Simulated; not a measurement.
# How bonds meet in amorphous 88HfO₂–12BaO (mol %)

Amorphous 88HfO₂–12BaO (mol %) at 8.27 g/cm³. 216 atoms were melted at 4500 K with the pair potential of Pedone and co-workers (2006) and cooled to 300 K at 20 K/ps; then Hf took the place of Zr. After that the atoms were relaxed with RPBE in the fixed cell.

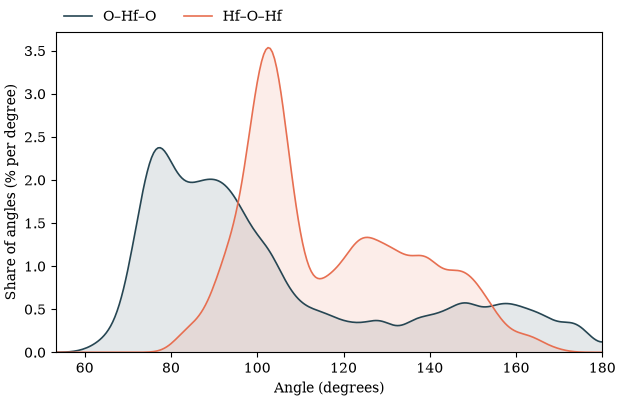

The O–Hf–O angles average 103.7° with a standard deviation of 29.6°; 74 % of the Hf atoms have six neighbours, 14 % five, 11 % seven and 2 % eight, counted to 2.8 Å. The Hf–O–Hf angles average 116.7° with a standard deviation of 19.6°. The curves are smoothed by 3°.

Unless a measurement is named, the values are calculated.

Cost of the run (relaxation of atoms, RPBE, Ba3Hf22O47, 216 atoms, k-mesh 1×1×1, cutoff 420 eV): 50 min of wall time on 8 threads of Arm Neoverse V1, shared host.
